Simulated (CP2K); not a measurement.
## Near-edge X-ray absorption of 3-carboxyfuran by TDDFT

Where do the core excitations of 3-carboxyfuran lie (C K edge), and which settings decide that?

Method: linear-response TDDFT with core-valence separation, all-electron GAPW, in CP2K 2026.2.

## Step 1: The starting structure

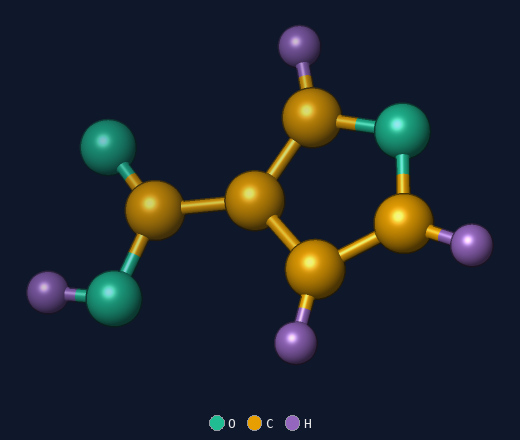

The cell as given, tilted (oxygen teal, carbon orange, hydrogen purple).

Bond lengths: O1–C2 1.222 Å, C2–O3 1.351 Å, C2–C4 1.441 Å, C4–C5 1.425 Å, C5–C6 1.375 Å, C6–O7 1.357 Å, C4–C8 1.380 Å, O7–C8 1.358 Å, O3–H9 0.979 Å, C5–H10 1.081 Å, C6–H11 1.081 Å, C8–H12 1.082 Å. Angles: O1–C2–O3 120.2°, O1–C2–C4 125.7°, O3–C2–C4 114.1°, C2–O3–H9 103.1°, C2–C4–C5 129.8°, C2–C4–C8 124.8°, C5–C4–C8 105.3°, C4–C5–C6 106.5°, C4–C5–H10 127.2°, C6–C5–H10 126.3°, C5–C6–O7 110.4°, C5–C6–H11 134.0°, O7–C6–H11 115.6°, C6–O7–C8 106.9°.

## Step 2: Geometry

The start structure is a rough guess, built from the bonding pattern.

run.inp reads:

```
&GLOBAL
  PROJECT mol
  RUN_TYPE GEO_OPT
  PRINT_LEVEL LOW
  PREFERRED_DIAG_LIBRARY SCALAPACK
&END GLOBAL
&MOTION
  &GEO_OPT
    OPTIMIZER BFGS
    MAX_ITER 60
    MAX_FORCE 6.0E-4
    MAX_DR 6.0E-3
    RMS_DR 3.0E-3
  &END GEO_OPT
&END MOTION
&FORCE_EVAL
  &DFT
    BASIS_SET_FILE_NAME BASIS_MOLOPT_UZH
    POTENTIAL_FILE_NAME POTENTIAL_UZH
    CHARGE 0
    &MGRID
      CUTOFF 320
      REL_CUTOFF 40
    &END MGRID
    &SCF
      EPS_SCF 1.0E-6
      MAX_SCF 60
    &END SCF
    &XC
      &XC_FUNCTIONAL PBE
      &END XC_FUNCTIONAL
    &END XC
  &END DFT
  &SUBSYS
    &CELL
      ABC 14 14 14
      PERIODIC XYZ
    &END CELL
    &TOPOLOGY
      &CENTER_COORDINATES
      &END CENTER_COORDINATES
    &END TOPOLOGY
    &COORD
      O     2.188300   -1.206800    0.644700
      C     1.570000   -0.316700    0.080000
      O     2.230200    0.622200   -0.633300
      C     0.138700   -0.148200    0.090800
      C    -0.667800    0.848300   -0.531200
      C    -1.971600    0.553700   -0.209100
      O    -2.026700   -0.556800    0.569500
      C    -0.747800   -0.976800    0.747600
      H     3.167700    0.358300   -0.533500
      H    -0.330500    1.676900   -1.138700
      H    -2.924000    1.009800   -0.441500
      H    -0.626500   -1.864000    1.354800
    &END COORD
    &KIND O
      BASIS_SET TZV2P-MOLOPT-PBE-GTH-q6
      POTENTIAL GTH-PBE-q6
    &END KIND
    &KIND C
      BASIS_SET TZV2P-MOLOPT-PBE-GTH-q4
      POTENTIAL GTH-PBE-q4
    &END KIND
    &KIND H
      BASIS_SET TZV2P-MOLOPT-PBE-GTH-q1
      POTENTIAL GTH-PBE-q1
    &END KIND
  &END SUBSYS
&END FORCE_EVAL
```

Run with:

```
$ OMP_NUM_THREADS=2 cp2k.psmp -i run.inp -o run.out
```

Numbers of over 12 decimals in the logs are rounded to 6 here.

What it wrote:

```text
 [... set-up and first SCF ...]
    19 DIIS/Diag.  0.12E-05    1.3     0.00000087       -78.8720061585 -4.04E-12
  *** SCF run converged in    19 steps ***
  Electronic density on regular grids:        -42.0000000124       -0.0000000124
  Core density on regular grids:               41.9999999977       -0.0000000023
  Total charge density on r-space grids:       -0.0000000146
  Total charge density g-space grids:          -0.0000000146
  Overlap energy of the core charge distribution:               2.43966e-06
[...]
Total charge density on r-space grids:        0.0000000572
  Total charge density g-space grids:           0.0000000572
  Overlap energy of the core charge distribution:               2.46195e-06
  Self energy of the core charge distribution:               -196.908799
  Core Hamiltonian energy:                                     58.286646
  Hartree energy:                                              80.326494
  Exchange-correlation energy:                                -20.579156
  Total energy:                                               -78.874813
 ENERGY| Total FORCE_EVAL ( QS ) energy [hartree]            -78.874813
```

The job ended after 4.8 min (2 threads of Arm Neoverse V1, shared host; peak memory 1.6 GiB; 8.9 min of CPU time).

The optimisation converged. Bond lengths (Å): O1–C2 1.224, C2–O3 1.375, C2–C4 1.473, C4–C5 1.441, C4–C8 1.375, C5–C6 1.361, C6–O7 1.385, O7–C8 1.365, O–H 0.979, C–H 1.083.

## Step 3: C K edge, PBEh(45%), aug-cc-pVDZ

One atom of each bonding pattern is excited: C2 (bonded to C and 2 O), C4 (bonded to 3 C), C5 (bonded to 2 C and H), C6 (bonded to C, O and H) and C8 (bonded to C, O and H).

run.inp reads:

```
&GLOBAL
  PROJECT mol
  RUN_TYPE ENERGY
  PRINT_LEVEL LOW
  PREFERRED_DIAG_LIBRARY SCALAPACK
&END GLOBAL
&FORCE_EVAL
  &DFT
    BASIS_SET_FILE_NAME EMSL_BASIS_SETS
    POTENTIAL_FILE_NAME POTENTIAL
    AUTO_BASIS RI_XAS MEDIUM
    CHARGE 0
    &MGRID
      CUTOFF 300
      REL_CUTOFF 50
      NGRIDS 5
    &END MGRID
    &QS
      METHOD GAPW
    &END QS
    &POISSON
      PERIODIC NONE
      PSOLVER WAVELET
    &END POISSON
    &SCF
      SCF_GUESS ATOMIC
      EPS_SCF 1.0E-07
      MAX_SCF 60
    &END SCF
    &XC
      &XC_FUNCTIONAL
        &HYB_GGA_XC_PBEH
          _BETA 0.45
        &END HYB_GGA_XC_PBEH
      &END XC_FUNCTIONAL
      &HF
        FRACTION 0.45
        &MEMORY
          MAX_MEMORY 4800
        &END MEMORY
      &END HF
    &END XC
    &XAS_TDP
      &DONOR_STATES
        DEFINE_EXCITED BY_INDEX
        ATOM_LIST 2 4 5 6 8
        STATE_TYPES 1s 1s 1s 1s 1s
        N_SEARCH 8
        LOCALIZE
      &END DONOR_STATES
      TAMM_DANCOFF T
      N_EXCITED 30
      GRID C 150 200
      &KERNEL
        RI_REGION 3
        &XC_FUNCTIONAL
          &HYB_GGA_XC_PBEH
            _BETA 0.45
          &END HYB_GGA_XC_PBEH
        &END XC_FUNCTIONAL
        &EXACT_EXCHANGE
          FRACTION 0.45
        &END EXACT_EXCHANGE
      &END KERNEL
    &END XAS_TDP
    &LOCALIZE
    &END LOCALIZE
  &END DFT
  &SUBSYS
    &CELL
      ABC 15 15 15
      PERIODIC NONE
    &END CELL
    &TOPOLOGY
      &CENTER_COORDINATES
      &END CENTER_COORDINATES
    &END TOPOLOGY
    &COORD
      O     2.212055   -1.241690    0.663998
      C     1.582309   -0.358634    0.097331
      O     2.215282    0.602431   -0.654505
      C     0.121324   -0.172868    0.112062
      C    -0.661334    0.855772   -0.525112
      C    -1.961065    0.593107   -0.218841
      O    -2.052727   -0.539668    0.572416
      C    -0.776407   -0.986509    0.761888
      H     3.167190    0.381485   -0.591555
      H    -0.285010    1.674759   -1.126195
      H    -2.903846    1.069138   -0.457656
      H    -0.657771   -1.877322    1.366170
    &END COORD
    &KIND O
      BASIS_SET aug-cc-pVDZ
      POTENTIAL ALL
    &END KIND
    &KIND C
      BASIS_SET aug-cc-pVDZ
      POTENTIAL ALL
    &END KIND
    &KIND H
      BASIS_SET aug-cc-pVDZ
      POTENTIAL ALL
    &END KIND
  &END SUBSYS
&END FORCE_EVAL
```

What it wrote:

```text
[banner, memory and clock lines left out]
 [... set-up lines ...]
 [... banner ...]
 TOTAL NUMBERS AND MAXIMUM NUMBERS
  Total number of            - Atomic kinds:                                   3
                             - Atoms:                                         12
                             - Shell sets:                                    84
                             - Shells:                                        92
                             - Primitive Cartesian functions:                164
                             - Cartesian basis functions:                    236
                             - Spherical basis functions:                    220
  Maximum angular momentum of the orbital basis functions:                     2
 SCF PARAMETERS         Density guess:                                    ATOMIC
                        max_scf:                                              60
                        max_scf_history:                                       0
                        max_diis:                                              4
                        eps_scf:                                        1.00E-07
                        eps_scf_history:                                0.00E+00
                        eps_diis:                                       1.00E-01
                        eps_eigval:                                     1.00E-05
                        level_shift [a.u.]:                             0.000000
                        Mixing method:                           DIRECT_P_MIXING
                        No outer SCF
 Extrapolation method: initial_guess
 Number of electrons:                                                         58
 Number of occupied orbitals:                                                 29
 Number of molecular orbitals:                                                29
 Number of orbital functions:                                                220
 Number of independent orbital functions:                                    220
 SCF WAVEFUNCTION OPTIMIZATION
  Step     Update method      Time    Convergence         Total energy    Change
     1 P_Mix/Diag. 0.40E+00   23.3     2.17529707      -420.4860552049 -4.20E+02
     2 P_Mix/Diag. 0.40E+00    4.3     1.09835675      -419.3105233019  1.18E+00
     3 P_Mix/Diag. 0.40E+00    4.3     0.56993010      -418.7712615845  5.39E-01
     4 P_Mix/Diag. 0.40E+00    4.3     0.35653635      -418.5107301679  2.61E-01
     5 P_Mix/Diag. 0.40E+00    4.3     0.22192959      -418.3778514317  1.33E-01
     6 P_Mix/Diag. 0.40E+00    4.3     0.13782037      -418.3068403087  7.10E-02
     7 P_Mix/Diag. 0.40E+00    4.2     0.08526660      -418.2674862237  3.94E-02
     8 DIIS/Diag.  0.19E-02    4.2     0.06398513      -418.2450941242  2.24E-02
     9 DIIS/Diag.  0.31E-03    4.2     0.00036136      -418.2133765503  3.17E-02
    10 DIIS/Diag.  0.29E-03    4.3     0.00126159      -418.2133765581 -7.78E-09
    11 DIIS/Diag.  0.91E-04    4.3     0.00041006      -418.2133768941 -3.36E-07
    12 DIIS/Diag.  0.62E-04    4.3     0.00012949      -418.2133769144 -2.03E-08
    13 DIIS/Diag.  0.23E-04    4.2     0.00001164      -418.2133769167 -2.34E-09
    14 DIIS/Diag.  0.90E-05    4.3     0.00000478      -418.2133769170 -3.29E-10
    15 DIIS/Diag.  0.23E-05    4.3     0.00000381      -418.2133769171 -5.42E-11
    16 DIIS/Diag.  0.10E-05    4.3     0.00000120      -418.2133769171 -4.26E-12
    17 DIIS/Diag.  0.36E-06    4.3     0.00000025      -418.2133769171 -5.12E-13
    18 DIIS/Diag.  0.16E-06    4.3     0.00000018      -418.2133769171 -5.12E-13
    19 DIIS/Diag.  0.12E-06    4.3     0.00000012      -418.2133769171  2.84E-13
    20 DIIS/Diag.  0.38E-07    4.3     0.00000002      -418.2133769171 -7.96E-13
  *** SCF run converged in    20 steps ***
  Electronic density on regular grids:        -43.1579233249       14.8420766751
  Core density on regular grids:               58.0000000000       -0.0000000000
  Hard and soft densities (Lebedev):         -304.9679737896     -290.1258962757
  Total Rho_soft + Rho1_hard - Rho1_soft      -58.0000008388
  Total charge density (r-space):              -0.0000008388
  Total Rho_soft + Rho0_soft (g-space):        -0.0000009411
  Overlap energy of the core charge distribution:               9.77814e-06
  Self energy of the core charge distribution:               -369.935990
  Core Hamiltonian energy:                                    -54.407491
  Hartree energy:                                             125.171651
  Exchange-correlation energy:                                -12.587285
  Hartree-Fock Exchange energy:                               -23.374308
  GAPW| Exc from hard and soft atomic rho1:                   -17.913238
  GAPW| local Eh = 1 center integrals:                        -65.166726
  Total energy:                                              -418.213377
  !===========================================================================!
  !                              XAS TDP                                      !
  !    Starting TDDFPT driven X-rays absorption spectroscopy calculations     !
  !===========================================================================!
  # Create and initialize the XAS_TDP environment
 LOCALIZE| The spread relative to a set of orbitals is computed
[...]
[... set-up lines ...]
  XAS_TDP| Exact Exchange Kernel: Yes
  EXACT_EXCHANGE| Scale: 0.450
  EXACT_EXCHANGE| Potential : Coulomb
  EXACT_EXCHANGE| EPS_SCREENING: 1.0E-08
  XAS_TDP| Overlap matrix occupation:  1.00
  # Localizing core orbitals for better identification
    Spread Functional     sum_in -w_i ln(|z_in|^2)    sum_in w_i(1-|z_in|^2)
                          sum_in w_i(1-|z_in|^2)/n
    Initial Spread (Berry) :                 0.6686374040        0.6681438111
                                             0.0835179764
    Localization by iterative Jacobi rotation
    Localization  for spin   1 converged in      2 iterations
    Spread Functional     sum_in -w_i ln(|z_in|^2)    sum_in w_i(1-|z_in|^2)
                          sum_in w_i(1-|z_in|^2)/n
    Total Spread (Berry) :                   0.6526450929        0.6521783001
                                             0.0815222875
  # Diagonalize localized MOs wrt the KS matrix in the subspace of each excited
    atom for better donor state identification.
  # Assign the relevant subset of the    8  lowest energy MOs to excited atoms
                    Associated    Associated        Distance to   MO spread (Ang^2)
  Spin  MO index    atom index     atom kind    MO center (Ang)   -w_i ln(|z_ij|^2)
     1         4             2             C          8.283E-05           2.755E-02
     1         5             8             C          1.327E-04           2.756E-02
     1         6             6             C          1.308E-04           2.756E-02
     1         7             4             C          1.039E-05           2.758E-02
     1         8             5             C          3.206E-05           2.757E-02
  # Integrating the xc kernel on the atomic grids ...
      Excited atom, natoms in RI_REGION:
                 2                    8
                 4                   10
                 5                    9
                 6                    7
                 8                    7
  # Computing the RI 3-center Coulomb integrals ...
  # Computing the RI 3-center Exchange integrals for batch    1(/   3) of 2 atoms of kind: C
  # Start of calculations for donor state of type 1s for atom   5 of kind C
    The following localized MO(s) have been associated with the donor state(s)
    based on the overlap with the components of a minimal STO basis:
                                             Spin   MO index     overlap(sum)
                                                1          8          0.97550
    The next best overlap for spin 1 is 0.00000 for MO with index    1
    Mulliken population analysis retricted to the associated MO(s) yields:
                                                  Spin  MO index     charge
                                                     1         8      0.974
    Calculations done:
    First singlet XAS excitation energy (eV):                281.917837
  # Start of calculations for donor state of type 1s for atom   6 of kind C
    The following localized MO(s) have been associated with the donor state(s)
    based on the overlap with the components of a minimal STO basis:
                                             Spin   MO index     overlap(sum)
                                                1          6          0.98364
    The next best overlap for spin 1 is 0.00000 for MO with index    1
    Mulliken population analysis retricted to the associated MO(s) yields:
                                                  Spin  MO index     charge
                                                     1         6      0.983
    Calculations done:
    First singlet XAS excitation energy (eV):                282.792654
  # Computing the RI 3-center Exchange integrals for batch    2(/   3) of 1 atoms of kind: C
  # Start of calculations for donor state of type 1s for atom   8 of kind C
    The following localized MO(s) have been associated with the donor state(s)
    based on the overlap with the components of a minimal STO basis:
                                             Spin   MO index     overlap(sum)
                                                1          5          0.98214
    The next best overlap for spin 1 is 0.00000 for MO with index    1
    Mulliken population analysis retricted to the associated MO(s) yields:
                                                  Spin  MO index     charge
                                                     1         5      0.981
    Calculations done:
    First singlet XAS excitation energy (eV):                282.162331
  # Computing the RI 3-center Exchange integrals for batch    3(/   3) of 2 atoms of kind: C
  # Start of calculations for donor state of type 1s for atom   2 of kind C
    The following localized MO(s) have been associated with the donor state(s)
    based on the overlap with the components of a minimal STO basis:
                                             Spin   MO index     overlap(sum)
                                                1          4          0.99779
    The next best overlap for spin 1 is 0.00000 for MO with index    1
    Mulliken population analysis retricted to the associated MO(s) yields:
                                                  Spin  MO index     charge
                                                     1         4      0.998
    Calculations done:
    First singlet XAS excitation energy (eV):                283.474465
  # Start of calculations for donor state of type 1s for atom   4 of kind C
    The following localized MO(s) have been associated with the donor state(s)
    based on the overlap with the components of a minimal STO basis:
                                             Spin   MO index     overlap(sum)
                                                1          7          0.98281
    The next best overlap for spin 1 is 0.00000 for MO with index    1
    Mulliken population analysis retricted to the associated MO(s) yields:
                                                  Spin  MO index     charge
                                                     1         7      0.982
    Calculations done:
    First singlet XAS excitation energy (eV):                281.789281
  !===========================================================================!
  !     End of TDDFPT driven X-rays absorption spectroscopy calculations      !
  !===========================================================================!
 ENERGY| Total FORCE_EVAL ( QS ) energy [hartree]           -418.213377
```

It took 2.1 min on 2 threads; peak memory 2.9 GiB.

220 basis functions. The leading line of an atom is its first one with 35 % of the strongest within 2.5 eV of its lowest line over the strength cut. The first lines with a strength over 0.0015, states within 0.01 eV together:

```csv
atom,energy (eV),states,"strength, one atom"
C2 (bonded to C and 2 O),283.47,1,0.0697
,288.25,1,0.0034
,288.34,1,0.0055
,289.81,1,0.0053
,290.01,1,0.0097
,290.11,1,0.0042
,290.26,1,0.0081
C4 (bonded to 3 C),281.79,1,0.0264
,285.28,1,0.0021
,285.34,1,0.0334
,286.36,1,0.0042
,286.53,1,0.0015
,286.68,1,0.0018
,287.38,1,0.0151
C5 (bonded to 2 C and H),281.92,1,0.0512
,284.70,1,0.0087
,285.69,1,0.0042
,286.20,1,0.0042
,287.05,1,0.0067
,287.08,1,0.0072
,287.40,1,0.0026
"C6 (bonded to C, O and H)",282.79,1,0.0535
,285.11,1,0.0016
,285.81,1,0.0195
,286.43,1,0.0208
,286.90,1,0.0032
,287.31,1,0.0056
,287.36,1,0.0039
"C8 (bonded to C, O and H)",282.16,1,0.0557
,286.33,1,0.0196
,287.12,1,0.0139
,287.28,1,0.0079
,287.53,1,0.0023
,287.81,1,0.0029
,287.83,1,0.0033
```

On this uncorrected scale the thresholds (GW2X ionisation energy less its shift, from the run below) lie at C2 290.2, C4 286.8, C5 286.6, C6 287.9 and C8 288.3 eV; lines above them are discretised continuum.

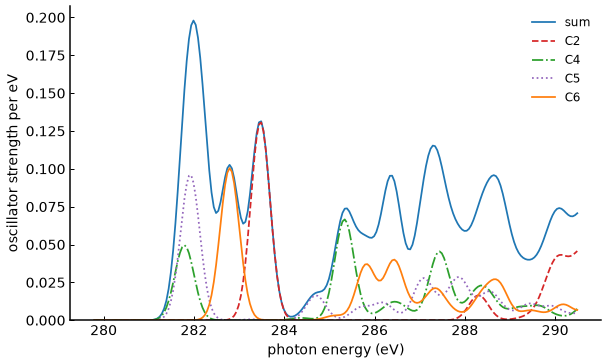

The C K spectrum of all atoms, Gaussian full width 0.5 eV.

(Continued in part 2 of 2.)

[Banner, clock and machine lines of the logs are left out without a mark of their own.]

[Logs are printed without paths, hosts, clocks, repeated set-up lines and the standing remarks that a program may print on its own settings, such as how far it seeks lower states.]

[Hosts, paths, dates, database ids (printed as entryN), source tags and the programs' standing remarks are cut or masked in the printed files.]
